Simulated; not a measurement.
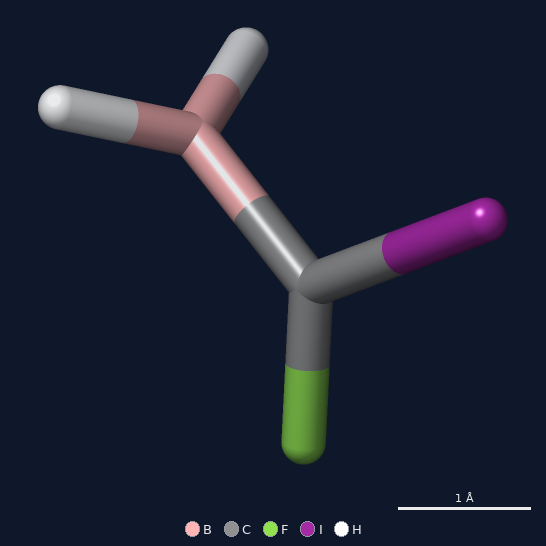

Rendered structure (stick style).

The species has charge +1 and is a spin singlet. Computed geometry: PBE0-D4/def2-TZVP optimisation. No frequency run is at hand to confirm it as a minimum.

### What is the molecular formula?

CH₂BFI⁺, 6 atoms: 1 carbon, 2 hydrogen, 1 boron, 1 fluorine and 1 iodine.

### How many atoms are distinct by symmetry?

5: 1 B, 1 C, 1 F, 1 I, 2 H.

### Which point group does it belong to?

Cs.

The PBE0-D4/def2-TZVP run behind this (6 atoms in its input) needed 20 s (wall time) on 2 threads of Intel Xeon Platinum 8488C. The host was shared, so the time is rough. The program was a development build.
